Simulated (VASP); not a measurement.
# Run report: Ge, potential calculation

Ge (Fd-3m, 2 atoms in the cell), computed with Kohn-Sham DFT of a periodic cell, PBE, VASP PAW PBE potentials, recommended, no spin polarisation (VASP 6.6.1).

The structure was built on a prototype by a generator; it need not be a known phase.

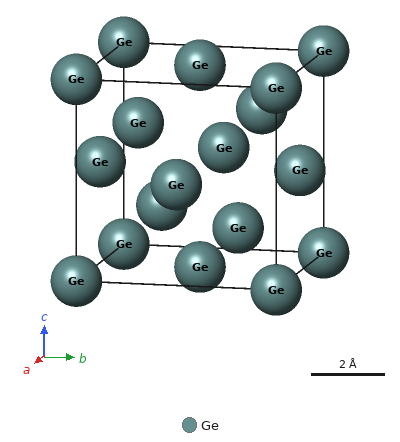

The structure as given in the input (spheres-only view of the cell 4 times as large as that of the calculation, set on its symmetry axes, seen slightly off an axis).

INCAR
```
SYSTEM = Ge
ALGO = Fast ; EDIFF = 1E-6
ENCUT = 520 ; GGA = PE
ISIF = 2 ; ISMEAR = 0
LASPH = .TRUE. ; LCHARG = .TRUE.
LREAL = .FALSE. ; LVHAR = .TRUE.
LWAVE = .FALSE. ; NELM = 80
PREC = Accurate ; SIGMA = 0.02
```

KPOINTS
```
k-points
0
G
  10 10 10
  0 0 0
```

POSCAR
```
Ge                                      
1.0
   -0.0000000000      2.8281279486      2.8281279486
    2.8281279486      0.0000000000      2.8281279486
    2.8281279486      2.8281279486     -0.0000000000
  Ge            
     2
Direct
     0.0000000000000000    0.0000000000000000    0.0000000000000000
     0.2500000000000000    0.2500000000000000    0.2500000000000000
```

Launched with:
```bash
cat potpaw_PBE.64/Ge_d/POTCAR > POTCAR
mpirun -np 1 vasp_std > vasp.out
```

OSZICAR
```
N       E                     dE             d eps       ncg     rms          rms(c)
DAV:   1     0.162706497169E+03    0.16271E+03   -0.15675E+04  1724   0.426E+03
DAV:   2     0.117220347068E+02   -0.15098E+03   -0.14853E+03  1700   0.543E+02
DAV:   3    -0.844486855201E+01   -0.20167E+02   -0.19935E+02  1868   0.146E+02
DAV:   4    -0.908291862292E+01   -0.63805E+00   -0.63701E+00  1930   0.299E+01
DAV:   5    -0.909363192459E+01   -0.10713E-01   -0.10712E-01  1868   0.407E+00    0.320E+00
RMM:   6    -0.903449829089E+01    0.59134E-01   -0.19603E-02  2026   0.157E+00    0.192E+00
RMM:   7    -0.900347314044E+01    0.31025E-01   -0.57407E-02  2094   0.245E+00    0.139E-01
RMM:   8    -0.900541556011E+01   -0.19424E-02   -0.69195E-03  2175   0.857E-01    0.498E-02
RMM:   9    -0.900571979350E+01   -0.30423E-03   -0.18181E-03  2231   0.492E-01    0.460E-02
RMM:  10    -0.900575325513E+01   -0.33462E-04   -0.34367E-04  2489   0.193E-01    0.168E-02
RMM:  11    -0.900576308466E+01   -0.98295E-05   -0.65271E-05  2194   0.729E-02    0.891E-03
RMM:  12    -0.900576393308E+01   -0.84842E-06   -0.11178E-05  1835   0.340E-02    0.321E-03
RMM:  13    -0.900576362445E+01    0.30863E-06   -0.17138E-06  1242   0.135E-02
   1 F= -.90057636E+01 E0= -.90057574E+01  d E =-.125440E-04
```

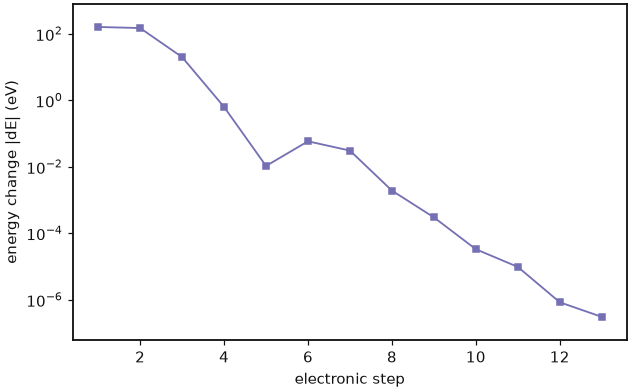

Convergence of the self-consistent field: energy change |dE| against the electronic step. It takes 13 electronic steps. The density is held fixed in the first few steps, and dE rises again when its update begins.

Parts of OUTCAR
```
SYSTEM = Ge
   EDIFF = 1E-6
   ENCUT = 520
   GGA = PE
   ISIF = 2
   ISMEAR = 0
   LASPH = .TRUE.
   LREAL = .FALSE.
   NELM = 80
   PREC = Accurate

 ion  position               nearest neighbor table
   1  0.000  0.000  0.000-   2 2.45   2 2.45   2 2.45   2 2.45
   2  0.250  0.250  0.250-   1 2.45   1 2.45   1 2.45   1 2.45

  LATTYP: Found a face centered cubic cell.
 ALAT       =     5.6562558972

  Lattice vectors:

 A1 = (   0.0000000000,   2.8281279486,   2.8281279486)
 A2 = (   2.8281279486,   0.0000000000,   2.8281279486)
 A3 = (   2.8281279486,   2.8281279486,   0.0000000000)

Analysis of symmetry for initial positions (statically):
=====================================================================
 Subroutine PRICEL returns:
 Original cell was already a primitive cell.

 Routine SETGRP: Setting up the symmetry group for a
 face centered cubic supercell.

 Subroutine GETGRP returns: Found 48 space group operations
 (whereof 24 operations were pure point group operations)
 out of a pool of 48 trial point group operations.

The static configuration has the point symmetry T_d .
 The point group associated with its full space group is O_h .

Analysis of symmetry for dynamics (positions and initial velocities):
=====================================================================
 Subroutine PRICEL returns:
 Original cell was already a primitive cell.

 Routine SETGRP: Setting up the symmetry group for a
 face centered cubic supercell.

 Subroutine GETGRP returns: Found 48 space group operations
 (whereof 24 operations were pure point group operations)
 out of a pool of 48 trial point group operations.

The dynamic configuration has the point symmetry T_d .
 The point group associated with its full space group is O_h .

 Subroutine INISYM returns: Found 48 space group operations
 (whereof 24 operations are pure point group operations),
 and found     1 'primitive' translations

----------------------------------------------------------------------------------------

                                     Primitive cell

  volume of cell :      45.2405

  direct lattice vectors                    reciprocal lattice vectors
     0.000000000  2.828127949  2.828127949    -0.176795396  0.176795396  0.176795396
     2.828127949  0.000000000  2.828127949     0.176795396 -0.176795396  0.176795396
     2.828127949  2.828127949  0.000000000     0.176795396  0.176795396 -0.176795396

  length of vectors
     3.999576901  3.999576901  3.999576901     0.306218608  0.306218608  0.306218608

  position of ions in fractional coordinates (direct lattice)
     0.000000000  0.000000000  0.000000000
     0.250000000  0.250000000  0.250000000

  ion indices of the primitive-cell ions
   primitive index   ion index
                 1           1
                 2           2

----------------------------------------------------------------------------------------

 KPOINTS: k-points

Automatic generation of k-mesh.
 Grid dimensions read from file:
 generate k-points for:   10   10   10

 Generating k-lattice:

  Cartesian coordinates                     Fractional coordinates (reciprocal lattice)
    -0.017679540  0.017679540  0.017679540     0.100000000  0.000000000  0.000000000
     0.017679540 -0.017679540  0.017679540     0.000000000  0.100000000  0.000000000
     0.017679540  0.017679540 -0.017679540     0.000000000  0.000000000  0.100000000

  Length of vectors
     0.030621861  0.030621861  0.030621861

  Shift w.r.t. Gamma in fractional coordinates (k-lattice)
     0.000000000  0.000000000  0.000000000

 Subroutine IBZKPT returns following result:
 ===========================================

 Found     47 irreducible k-points:

 Following reciprocal coordinates:
            Coordinates               Weight
  0.000000  0.000000  0.000000      1.000000
  0.100000  0.000000  0.000000      8.000000
  0.200000  0.000000  0.000000      8.000000
  0.300000  0.000000  0.000000      8.000000
  0.400000  0.000000  0.000000      8.000000
  0.500000  0.000000  0.000000      4.000000
  0.100000  0.100000  0.000000      6.000000
  0.200000  0.100000  0.000000     24.000000
  0.300000  0.100000  0.000000     24.000000
  0.400000  0.100000  0.000000     24.000000
  0.500000  0.100000  0.000000     24.000000
 -0.400000  0.100000  0.000000     24.000000
 -0.300000  0.100000  0.000000     24.000000
 -0.200000  0.100000  0.000000     24.000000
 -0.100000  0.100000  0.000000     12.000000
  0.200000  0.200000  0.000000      6.000000
  0.300000  0.200000  0.000000     24.000000
  0.400000  0.200000  0.000000     24.000000
  0.500000  0.200000  0.000000     24.000000
 -0.400000  0.200000  0.000000     24.000000
 -0.300000  0.200000  0.000000     24.000000
 -0.200000  0.200000  0.000000     12.000000
  0.300000  0.300000  0.000000      6.000000
  0.400000  0.300000  0.000000     24.000000
 [... further k-points ...]
   k-points           NKPTS =     47   k-points in BZ     NKDIM =     47   number of bands    NBANDS=     18
   number of dos      NEDOS =    301   number of ions     NIONS =      2
   total plane-waves  NPLWV =  27000
   dimension x,y,z NGX =    30 NGY =   30 NGZ =   30
   dimension x,y,z NGXF=    60 NGYF=   60 NGZF=   60
   ions per type =               2
   NGX,Y,Z   is equivalent  to a cutoff of  12.47, 12.47, 12.47 a.u.
   NGXF,Y,Z  is equivalent  to a cutoff of  24.94, 24.94, 24.94 a.u.
 SYSTEM =  Ge
   PREC   = accura    normal or accurate (medium, high low for compatibility)
   ISTART =      0    job   : 0-new  1-cont  2-samecut
   ICHARG =      2    charge: 1-file 2-atom 10-const
   ISPIN  =      1    spin polarized calculation?
   LNONCOLLINEAR =      F non collinear calculations
   LSORBIT =      F    spin-orbit coupling
   LASPH  =      T    aspherical Exc in radial PAW
   ENCUT  =  520.0 eV  38.22 Ry    6.18 a.u.   7.44  7.44  7.44*2*pi/ulx,y,z
   NELM   =     80;   NELMIN=  2; NELMDL= -5     # of ELM steps
   EDIFF  = 0.1E-05   stopping-criterion for ELM
   LREAL  =      F    real-space projection
   EDIFFG = 0.1E-04   stopping-criterion for IOM
   NSW    =      0    number of steps for IOM
   IBRION =     -1    ionic relax: 0-MD 1-quasi-New 2-CG
   NFREE  =      0    steps in history (QN), initial steepest desc. (CG)
   ISIF   =      2    stress and relaxation
   ISYM   =      2    0-nonsym 1-usesym 2-fastsym
   POTIM  = 0.5000    time-step for ionic-motion
   TEBEG  =    0.0;   TEEND  =   0.0 temperature during run
   PSTRESS=    0.0 pullay stress
   NELECT =      28.0000    total number of electrons
   NUPDOWN=      -1.0000    fix difference up-down
   EMIN   =  10.00;   EMAX   =-10.00  energy-range for DOS
   EFERMI =   0.00;   METHOD = LEGACY
   ISMEAR =     0;   SIGMA  =   0.02  broadening in eV -4-tet -1-fermi 0-gaus
   EFERMI_NEDOS =   21; number of points for ismear=-14 and -15
   IALGO  =     68    algorithm
   IMIX   =      4    mixing-type and parameters
     AMIX     =   0.40;   BMIX     =  1.00
     AMIX_MAG =   1.60;   BMIX_MAG =  1.00
  volume/ion in A,a.u.               =      22.62       152.65
  Fermi-wavevector in a.u.,A,eV,Ry     =   1.395142  2.636436 26.482673  1.946422
  Thomas-Fermi vector in A             =   2.518623
   LORBIT       =      0    0 simple, 1 ext, 2 COOP (PROOUT), +10 PAW based schemes
   GGA     = PE    functional components
   LHFCALC =     F    Hartree Fock is set to
   AEXX    =    0.0000 exact exchange contribution
   IVDW    =     0    specifies the selected vdW correction
   LEPSILON=     F    determine dielectric tensor
   LRPA    =     F    only Hartree local field effects (RPA)
 non-spin polarized calculation
 RMM-DIIS sequential band-by-band and
 Gauss-broadening in eV      SIGMA  =   0.02
  energy-cutoff  :      520.00
  volume of cell :       45.24
 maximum number of plane-waves:      1243
 NGX is ok and might be reduce to    30
   NGX = 15   NGY = 15   NGZ = 15

 number of electron      28.0000023 magnetization

 Free energy of the ion-electron system (eV)
  ---------------------------------------------------
  ext. energy  EPLUGINS =         0.00000000
  ---------------------------------------------------
  free energy    TOTEN  =        -9.00576362 eV

  energy without entropy =       -9.00575108  energy(sigma->0) =       -9.00575735

 E-fermi :   5.0258     XC(G=0):  -9.9283     alpha+bet :-10.4241

 val. band max:        5.0007363135   @ k =   0.0000   0.0000   0.0000
 cond. band min:       5.0427595628   @ k =   0.0000   0.0000   0.0000
 fundamental gap:      0.0420232493
 Fermi energy:         5.0257759411

 k-point     1 :       0.0000    0.0000    0.0000
  band No.  band energies     occupation
      1     -19.8163      2.00000
      2     -19.8163      2.00000
      3     -19.8163      2.00000
      4     -19.7801      2.00000
      5     -19.7801      2.00000
      6     -19.5691      2.00000
      7     -19.5691      2.00000
      8     -19.5691      2.00000
      9     -19.5555      2.00000
     10     -19.5555      2.00000
     11      -7.7776      2.00000
     12       5.0007      1.92348
     13       5.0007      1.92337
     14       5.0007      1.92337
     15       5.0428      0.22978
     16       7.5555      0.00000
     17       7.5555      0.00000
     18       7.5555      0.00000

 k-point     2 :       0.1000    0.0000    0.0000
  band No.  band energies     occupation
      1     -19.8221      2.00000
      2     -19.8221      2.00000
      3     -19.8147      2.00000
      4     -19.7721      2.00000
      5     -19.7721      2.00000
      6     -19.5779      2.00000
      7     -19.5779      2.00000
      8     -19.5710      2.00000
      9     -19.5479      2.00000
     10     -19.5479      2.00000
     11      -7.6554      2.00000
     12       3.1408      2.00000
     13       4.7702      2.00000
     14       4.7702      2.00000
     15       6.0304      0.00000
     16       7.8640      0.00000
     17       7.8641      0.00000
     18       8.1456      0.00000

 k-point     3 :       0.2000    0.0000    0.0000
  band No.  band energies     occupation
      1     -19.8310      2.00000
      2     -19.8310      2.00000
      3     -19.8104      2.00000
      4     -19.7579      2.00000
      5     -19.7579      2.00000
      6     -19.5898      2.00000
      7     -19.5898      2.00000
      8     -19.5761      2.00000
      9     -19.5387      2.00000
     10     -19.5387      2.00000
     11      -7.2958      2.00000
     12       1.1983      2.00000
     13       4.3282      2.00000
     14       4.3283      2.00000
     15       5.8566      0.00000
     16       8.4285      0.00000
     17       8.4285      0.00000
     18       9.7456      0.00000

 k-point     4 :       0.3000    0.0000    0.0000
  band No.  band energies     occupation
      1     -19.8371      2.00000
      2     -19.8371      2.00000
      3     -19.8049      2.00000
      4     -19.7462      2.00000
      5     -19.7462      2.00000
      6     -19.5984      2.00000
      7     -19.5984      2.00000
      8     -19.5825      2.00000
      9     -19.5325      2.00000
     10     -19.5325      2.00000
     11      -6.7290      2.00000
     12      -0.5673      2.00000
     13       3.9348      2.00000
     14       3.9349      2.00000
     15       5.5107      0.00000
     16       8.7514      0.00000
     17       8.7514      0.00000
     18      11.5381      0.00000

 k-point     5 :       0.4000    0.0000    0.0000
  band No.  band energies     occupation
      1     -19.8401      2.00000
      2     -19.8401      2.00000
      3     -19.8004      2.00000
      4     -19.7399      2.00000
      5     -19.7399      2.00000
      6     -19.6025      2.00000
      7     -19.6025      2.00000
      8     -19.5877      2.00000
      9     -19.5293      2.00000
     10     -19.5293      2.00000
     11      -6.0625      2.00000
     12      -1.9737      2.00000
     13       3.6810      2.00000
     14       3.6810      2.00000
     15       5.2708      0.00000
     16       8.7776      0.00000
     17       8.7776      0.00000
     18      12.2364      0.00000

 [... the levels of 18 k-points are left out ...]

 k-point    24 :       0.4000    0.3000    0.0000
  band No.  band energies     occupation
      1     -19.8500      2.00000
      2     -19.8443      2.00000
      3     -19.8004      2.00000
      4     -19.7168      2.00000
      5     -19.6967      2.00000
      6     -19.6729      2.00000
      7     -19.6153      2.00000
      8     -19.5691      2.00000
      9     -19.5246      2.00000
     10     -19.5187      2.00000
     11      -5.7587      2.00000
     12      -1.5854      2.00000
     13       1.9820      2.00000
     14       2.3714      2.00000
     15       5.9998      0.00000
     16       7.1912      0.00000
     17      11.6975      0.00000
     18      12.2391      0.00000

 [... further k-points ...]

------------------------ aborting loop because EDIFF is reached ----------------------------------------

  FORCE on cell =-STRESS in cart. coord.  units (eV):
  Direction    XX          YY          ZZ          XY          YZ          ZX
  --------------------------------------------------------------------------------------
  -------------------------------------------------------------------------------------
  Total        1.0336671      1.0336671      1.0336671      0.0000000     -0.0000000      0.0000000
  in kB       36.6069985     36.6069985     36.6069985      0.0000000     -0.0000000      0.0000000
  external PRESSURE =      36.6069985 kB  Pullay stress =       0.0000000 kB

 VOLUME and BASIS-vectors are now :
 -----------------------------------------------------------------------------
  energy-cutoff  :      520.00
  volume of cell :       45.24
      direct lattice vectors                 reciprocal lattice vectors
     0.000000000  2.828127949  2.828127949    -0.176795396  0.176795396  0.176795396
     2.828127949  0.000000000  2.828127949     0.176795396 -0.176795396  0.176795396
     2.828127949  2.828127949  0.000000000     0.176795396  0.176795396 -0.176795396

 POSITION                                       TOTAL-FORCE (eV/Angst)
 -----------------------------------------------------------------------------------
      0.00000      0.00000      0.00000        -0.000000      0.000000      0.000000
      1.41406      1.41406      1.41406         0.000000     -0.000000     -0.000000
 -----------------------------------------------------------------------------------
    total drift:                                0.000000      0.000000      0.000000

  FREE ENERGIE OF THE ION-ELECTRON SYSTEM (eV)
  ---------------------------------------------------
  free  energy   TOTEN  =        -9.0057636244 eV

  energy  without entropy=       -9.0057510805  energy(sigma->0) =       -9.00575735
```

CONTCAR
```
Ge
   1.00000000000000
     0.0000000000000000    2.8281279486000002    2.8281279486000002
     2.8281279486000002    0.0000000000000000    2.8281279486000002
     2.8281279486000002    2.8281279486000002    0.0000000000000000
  Ge
     2
Direct
     0.0000000000000000    0.0000000000000000    0.0000000000000000
     0.2500000000000000    0.2500000000000000    0.2500000000000000

  0.00000000E+00  0.00000000E+00  0.00000000E+00
  0.00000000E+00  0.00000000E+00  0.00000000E+00
```

Summary

| quantity | value |
| --- | --- |
| outcome | converged |
| space group (tolerance 0.01 Å) | Fd-3m (227) |
| electrons treated | 28 |
| free energy | −9.0058 eV |
| Fermi energy of the self-consistent step | 5.026 eV |
| gap on the k-point mesh | 0.04 eV |
| pressure | 3.66 GPa |
| largest force (length of the vector) | under 0.001 eV/Å |
| hardware | 1 thread of Intel Xeon (Sapphire Rapids), 64 GiB of memory available, shared host |
| wall time | 25 s |
| peak memory | 0.17 GiB |
